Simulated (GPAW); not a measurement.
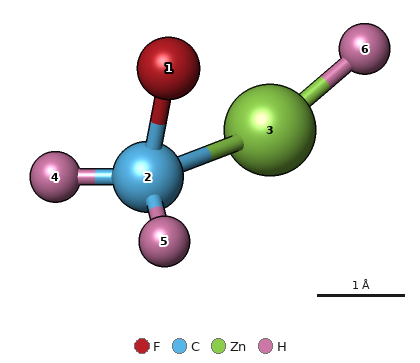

Figure 1. The input geometry (ball-and-stick view, seen at an oblique angle; atoms are numbered from 1 in the order of the input). Sticks mark near contacts. Bond lengths as drawn: C–F 1.43 Å, C–H 1.09 Å, C–Zn 2.00 Å and H–Zn 1.51 Å.

**Run report: CH3FZn, solvation calculation**

CH3FZn, SMILES F[CH2][ZnH], set up with LDA (PW92)/dz(dzp), RKS, scalar-relativistic datasets, Held-Walter continuum solvent water (GPAW 26.7.0).

The geometry comes from this level: GFN2-xTB.

### Input file (molecule_solv.py)
```python
import numpy as np
from ase import Atoms
from ase.units import Debye, Pascal, kcal, m, mol
from gpaw import GPAW
from gpaw.solvation import EffectivePotentialCavity, GradientSurface, LinearDielectric, Power12Potential, SolvationGPAW, SurfaceInteraction
from gpaw.utilities.adjust_cell import adjust_cell

system = Atoms(['F', 'C', 'Zn', 'H', 'H', 'H'],
    positions=[[ -0.320260,   0.160110,  -1.252100],
               [  0.087190,  -0.722410,  -0.206550],
               [  0.122930,   0.888550,   0.971470],
               [  0.977470,  -1.218010,  -0.591720],
               [ -0.713150,  -1.459370,  -0.140310],
               [ -0.154180,   2.351130,   1.219220]])
adjust_cell(system, 4.5, h=0.18)

dft = GPAW(mode='lcao',
           basis='dz(dzp)',
           h=0.18,
           xc='LDA',
           occupations={'name': 'fermi-dirac', 'width': 0.02},
           convergence={'bands': 'all'},
           maxiter=60,
           setups={'F': 'v2'},
           legacy_gpaw=True,
           txt='molecule.txt')
system.calc = dft
e_gas = system.get_potential_energy()
mu_gas = np.linalg.norm(system.get_dipole_moment()) / Debye

solvent = dict(cavity=EffectivePotentialCavity(effective_potential=Power12Potential(atomic_radii={'H': 1.09}, u0=0.18),
                                               temperature=298.15, surface_calculator=GradientSurface()),
               dielectric=LinearDielectric(epsinf=78.36),
               interactions=[SurfaceInteraction(surface_tension=18.4e-3 * Pascal * m)])
dft = SolvationGPAW(mode='lcao',
                    basis='dz(dzp)',
                    convergence={'bands': 'all'},
                    xc='LDA',
                    occupations={'name': 'fermi-dirac', 'width': 0.02},
                    setups={'F': 'v2'},
                    h=0.18,
                    maxiter=60,
                    txt='solvated.txt',
                    **solvent)
system.calc = dft
e_sol = system.get_potential_energy()
mu_sol = np.linalg.norm(system.get_dipole_moment()) / Debye
dg = (e_sol - e_gas) / (kcal / mol)
print(f'Solvation free energy: {dg:.2f} kcal/mol')
print(f'Dipole {mu_gas:.3f} D in gas, {mu_sol:.3f} D in solution')
```

Launch command:
```bash
python3 -u molecule_solv.py | tee molecule_solv.out
```

### The program's output
```
ValueError: invalid literal for int() with base 10: 'b'
```

### File molecule.txt
```
___ ___ ___ _ _ _
 |   |   |_  | | | |
 | | | | | . | | | |
 |__ |  _|___|_____|  26.7.0
 |___|_|

units:  Angstrom and eV
cores:  1
OpenMP: False

Versions:
  Python: 3.12.14
  ASE:    3.29.0
  Numpy:  2.5.5
  Scipy:  1.18.1
  Libxc:  7.0.0

        _gpaw.cpython-312-aarch64-linux-gnu.so

Input parameters:
  basis: dz(dzp)
  convergence: {bands: all}
  h: 0.18
  maxiter: 60
  mode: lcao
  occupations: {name: fermi-dirac,
                width: 0.02}
  setups: {F: v2}

System changes: positions, numbers, cell, pbc, initial_charges, initial_magmoms

Initialize ...

Memory usage: 101.68 MiB
```

### Outcome

```csv
quantity,value
outcome,refused by the program
hardware,"1 thread of Arm Neoverse V1, 24 GiB of memory available, shared host"
```

### Diagnosis

Settings chosen away from the usual ones: conv set to {"bands": "all"}; setups set to {"F": "v2"}. The program refused the input.

Cost: the GPAW run behind this (6 atoms in its input) lasted 0.82 s of wall time on one thread of Arm Neoverse V1. The machine was shared, so the time is rough.
